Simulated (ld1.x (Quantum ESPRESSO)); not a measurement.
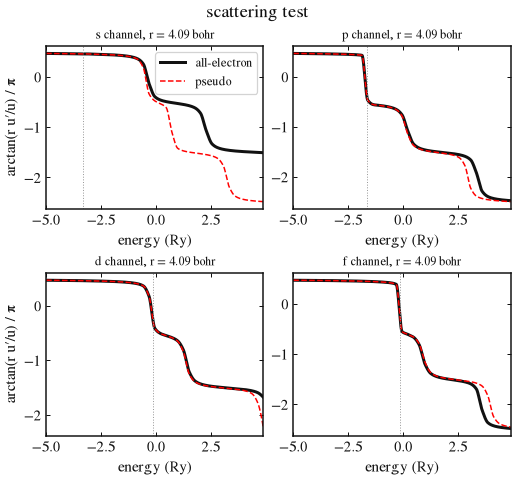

Unwrapped phase arctan(r u′/u) in units of π against energy, all-electron (solid) and pseudo (dashed); the pseudo phase is matched to the all-electron one at the reference energy. Here u = r R(r). A near-vertical step is a level narrower than the spacing of the points behind the curves. The dotted line marks the reference energy of the channel.

Input of ld1.x (Quantum ESPRESSO) 7.5:

```
 &input
   title='Pa', zed=91., rel=1, dft='BLYP', iswitch=3,
   config='[Rn] 5f2 6d1 7s2 7p0',
   nld=4, rlderiv=4.10, eminld=-5.0, emaxld=5.0, deld=0.02
 /
 &inputp
   pseudotype=2, tm=.false., rho0=0.02, lloc=2,
   nlcc=.false.,
   file_pseudopw='Pa.UPF', file_wfcaegen='ae.wfc', file_wfcncgen='nc.wfc', file_beta='beta', file_chi='chi'
 /
4
6S  1  0   2.00   0.00  1.40  1.40  0.0
6P  2  1   6.00   0.00  3.15  3.15  0.0
5F  4  3   2.00   0.00  1.85  1.85  0.0
6D  3  2   1.00   0.00  3.80  3.80  0.0
 &test
   configts(1)='5f2 6s2 6p6 6d1 7s2 7p0'
 /
```

Launched with:
```bash
ld1.x < Pa.in > Pa.out
```

Functional and relativity: BLYP, scalar-relativistic.

Q: Give the range of good agreement (0.05 rad in phase) for each channel.

A: s: up to about -0.8 Ry; p: up to about -0.1 Ry; d: up to about 1.1 Ry; f: up to about 0.7 Ry.

Q: Is there a sign of a ghost state?

A: Going away from the reference energies, the phases part by more than π/2 in: s at about 0.7 Ry (above its reference energy, pseudo phase lower); p at about 3.0 Ry (above its reference energy, pseudo phase lower); d at about 4.8 Ry (above its reference energy, pseudo phase lower); f at about 3.6 Ry (above its reference energy, pseudo phase higher). Such a step is either a state that only one of the two atoms has or an ordinary level shifted in energy. The separate test gives: no ghost state below the valence levels in the s, p, f, d channels.

The potential isn't sound: the pseudo-atom misses its own reference levels by up to 1.10 eV.

Timing: the run behind this took 9.6 s (wall time) on one thread (processor not recorded).
